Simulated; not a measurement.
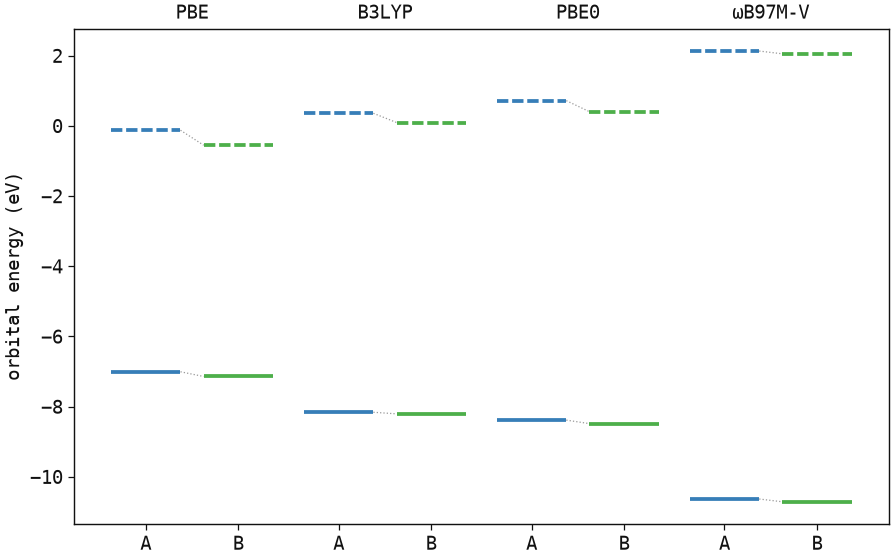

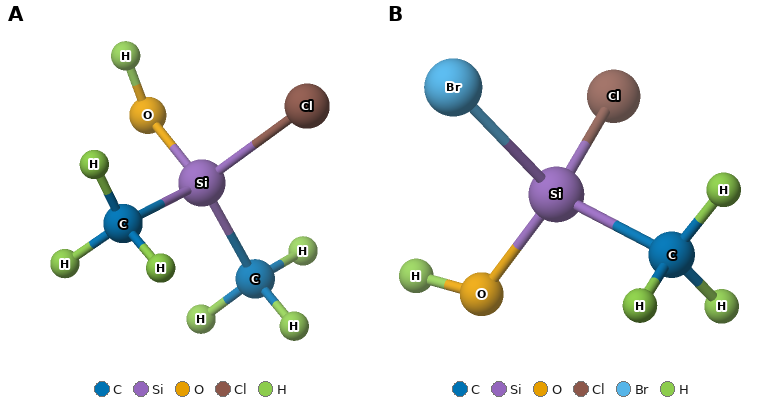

One change: A, C₂H₇ClOSi (SMILES C[Si](C)(O)Cl), becomes B, CH₄BrClOSi (SMILES C[Si@](O)(Cl)Br). CH₃ on Si is replaced by Br. HOMO (solid) and LUMO (dashed) computed in def2-TZVPP at PBE0-D4/def2-TZVP geometries, both minima by their frequencies, gas phase. Empty levels above zero depend strongly on the basis.

**What does the change do to HOMO and LUMO?**

PBE: the HOMO falls by 0.13 eV, the LUMO falls by 0.43 eV, and the separation goes from 6.88 to 6.59 eV. B3LYP: the HOMO falls by 0.05 eV, the LUMO falls by 0.26 eV, and the separation goes from 8.52 to 8.30 eV. PBE0: the HOMO falls by 0.10 eV, the LUMO falls by 0.31 eV, and the separation goes from 9.10 to 8.89 eV. ωB97M-V: the HOMO falls by 0.08 eV, the LUMO falls by 0.08 eV, and the separation goes from 12.77 to 12.77 eV.

**Do the functionals agree on the effect?**

They agree on the direction for both levels; the HOMO shift lies between −0.13 and −0.05 eV and the LUMO shift between −0.43 and −0.08 eV, while the separations themselves differ by up to 6.2 eV between functionals.
